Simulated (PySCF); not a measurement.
## NMR shielding calculation of C$_{3}$H$_{10}$Si$_{2}$

The run: NMR shielding calculation of C$_{3}$H$_{10}$Si$_{2}$, SMILES C1C[SiH2]C[SiH2]1. Method and program: GIAO PBE0/pcSseg-1 NMR shielding, non-relativistic, gas phase (PySCF 2.14.0).

The geometry comes from this level: PBE0-D3(BJ)/def2-SVP. Figures and captions count atoms from 1; the log counts them from 0 in places.

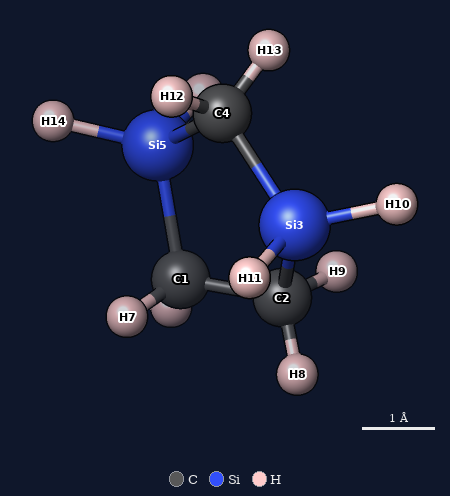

The input geometry (ball-and-stick view, seen at a tilt; atoms are numbered from 1 in the order of the input). Bond lengths as drawn: C–C 1.54 Å, C–H 1.10 to 1.11 Å, C–Si 1.90 Å and H–Si 1.50 Å.

## The input
```
{"job": {"kind": "nmr", "xc": "PBE0", "basis": "pcSseg-1", "pop": false}, "charge": 0, "multiplicity": 1}
C     -1.345076     0.323686    -0.497295
C     -0.726813     1.067298     0.700652
Si     1.157705     0.867250     0.568848
C      1.323138    -0.887071    -0.134425
Si    -0.446946    -1.343993    -0.641796
H     -2.437749     0.209524    -0.405888
H     -1.168673     0.888626    -1.430498
H     -1.037979     2.123776     0.748764
H     -1.054128     0.603530     1.648743
H      1.855767     1.052432     1.879448
H      1.713343     1.863687    -0.402167
H      2.010581    -0.907351    -0.994184
H      1.715829    -1.590683     0.615822
H     -0.539952    -1.938777    -2.011846
H     -1.023459    -2.323945     0.333909
```

The first line tells a small driver script what to run in PySCF; the rest is the geometry in Å.

Hardware: 1 CPU thread, shared host.

Command:
```bash
OMP_NUM_THREADS=1 python <driver script> task.json out
```

## The program's output
```
coarse grid: 12712 points
cycle   1  E = -698.8263704426  dE =  1.790e-01  |g| = 4.440e-01  |ddm| = 3.367e+00
cycle   2  E = -698.7962366768  dE =  3.013e-02  |g| = 5.491e-01  |ddm| = 8.429e-01
cycle   3  E = -698.8766003077  dE = -8.036e-02  |g| = 4.022e-02  |ddm| = 5.403e-01
cycle   4  E = -698.8770173250  dE = -4.170e-04  |g| = 1.165e-02  |ddm| = 6.139e-02
cycle   5  E = -698.8770470549  dE = -2.973e-05  |g| = 3.759e-03  |ddm| = 1.570e-02
cycle   6  E = -698.8770508312  dE = -3.776e-06  |g| = 1.041e-03  |ddm| = 4.461e-03
final grid: 111200 points
cycle   7  E = -698.9063036293  dE = -1.642e-05  |g| = 6.722e-03  |ddm| = 1.843e-02
cycle   8  E = -698.9062945751  dE =  9.054e-06  |g| = 8.880e-03  |ddm| = 1.401e-02
cycle   9  E = -698.9063154937  dE = -2.092e-05  |g| = 2.754e-04  |ddm| = 8.157e-03
cycle  10  E = -698.9063155069  dE = -1.321e-08  |g| = 5.063e-05  |ddm| = 3.339e-04
cycle  11  E = -698.9063155074  dE = -4.741e-10  |g| = 3.013e-05  |ddm| = 8.988e-05
```

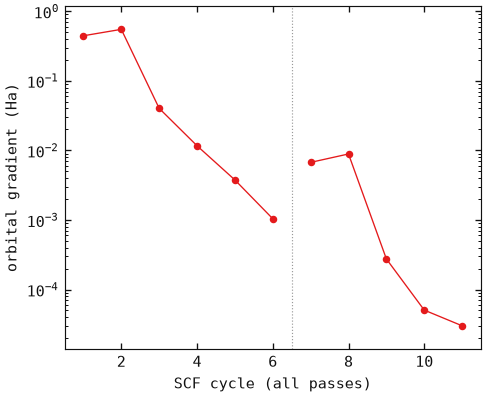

Convergence of the self-consistent field: orbital gradient against the SCF cycle. The dotted line marks the change from a coarse to the final integration grid. The first 6 cycles use a coarse grid, the final grid takes over at cycle 7, and the field converges after 11 cycles in all.

```
converged SCF energy = -698.9063155074

GIAO shielding tensors (ppm)
atom      isotropic    diamagn.    paramagn.     s11        s22        s33       span
  0 C      175.982     252.750     -76.768    165.068    171.951    190.928     25.860
  1 C      176.005     252.753     -76.748    165.096    171.952    190.967     25.870
  2 Si     376.599     879.937    -503.337    310.931    386.224    432.643    121.712
  3 C      203.257     258.280     -55.022    195.919    204.533    209.320     13.402
  4 Si     376.575     879.936    -503.361    310.922    386.198    432.606    121.684
  5 H       30.094      29.854       0.240     24.726     27.261     38.294     13.569
  6 H       30.716      31.165      -0.449     26.192     27.929     38.026     11.834
  7 H       30.094      29.855       0.239     24.726     27.262     38.294     13.568
  8 H       30.715      31.168      -0.453     26.189     27.930     38.028     11.839
  9 H       26.801      28.535      -1.734     23.098     24.573     32.732      9.634
 10 H       27.199      29.003      -1.804     23.369     25.036     33.192      9.822
 11 H       31.336      30.285       1.052     26.002     27.424     40.583     14.581
 12 H       31.336      30.284       1.052     26.002     27.423     40.583     14.581
 13 H       26.799      28.533      -1.734     23.096     24.570     32.731      9.635
 14 H       27.200      29.003      -1.803     23.373     25.035     33.192      9.819
```

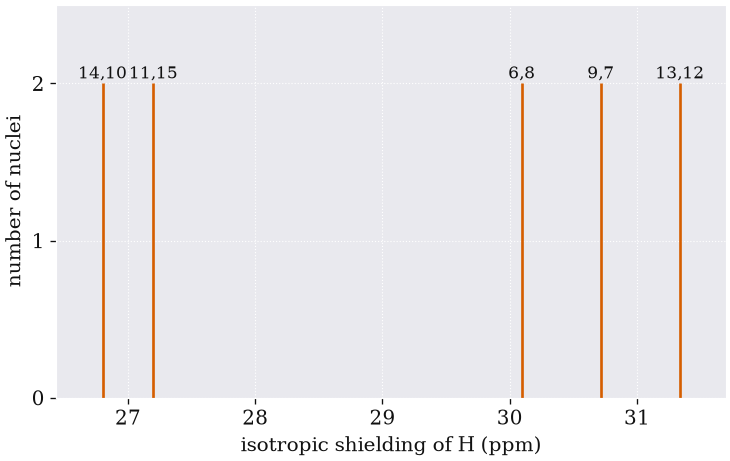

Isotropic shieldings of the hydrogen nuclei in this fixed geometry, labelled by atom number; shielding grows to the right, so chemical shift grows to the left. The least shielded is H14 (26.8 ppm), the most shielded H12 (31.3 ppm).

## Results in brief

| quantity | value |
| --- | --- |
| outcome | converged |
| total energy | −698.906316 hartree |
| HOMO | −8.19 eV |
| LUMO | 0.72 eV |
| dipole moment | 0.23 D |
| isotropic shielding, C | 176.0 to 203.3 ppm |
| isotropic shielding, Si | 376.6 ppm |
| isotropic shielding, H | 26.8 to 31.3 ppm |
| wall time | 20 s |
| peak memory | 0.75 GiB |

Hardware used: one thread of Arm Neoverse N1. The machine was shared with other jobs.
